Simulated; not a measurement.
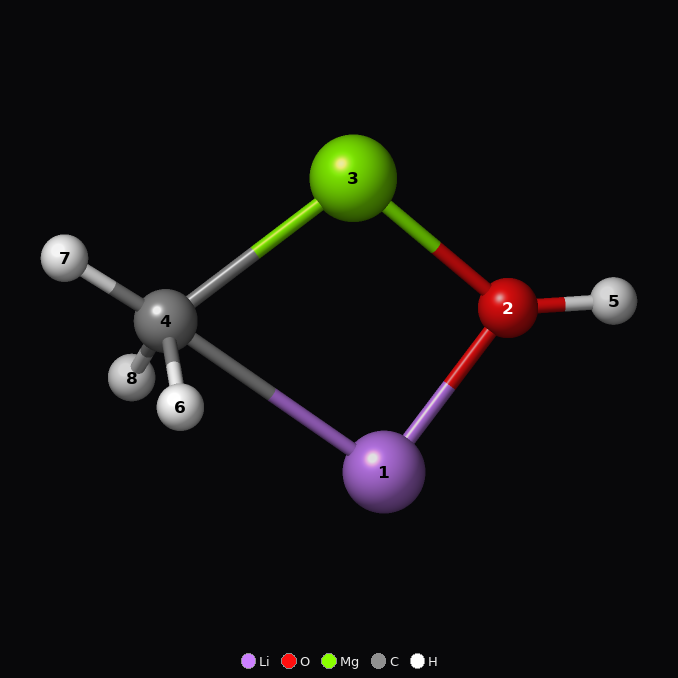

Numbered structure. State: charge +1, singlet. The geometry was computed by an optimisation with PBE0-D4/def2-TZVP. No frequency run is at hand to confirm it as a minimum.

Q: Describe the coordination of atom 1.

A: Li1 has 2 neighbours (O2 at 1.81, C4 at 2.43 Å); the arrangement is bent.

Q: Describe the coordination of atom 3.

A: Mg3 has 2 neighbours (O2 at 1.85, C4 at 2.09 Å); the arrangement is bent.

Q: What is the geometry at C4?

A: C4 has 5 neighbours (Li1 at 2.43, Mg3 at 2.09, H6 at 1.10, H7 at 1.09, H8 at 1.10 Å); the arrangement is trigonal bipyramidal.

Q: What is the dihedral angle C4–Li1–O2–Mg3?

A: 0° in size, that is syn (eclipsed).

The PBE0-D4/def2-TZVP run behind this (8 atoms in its input) took 23 s of wall time on 2 threads of Arm Neoverse V2. The host was shared, and the program was a development build.
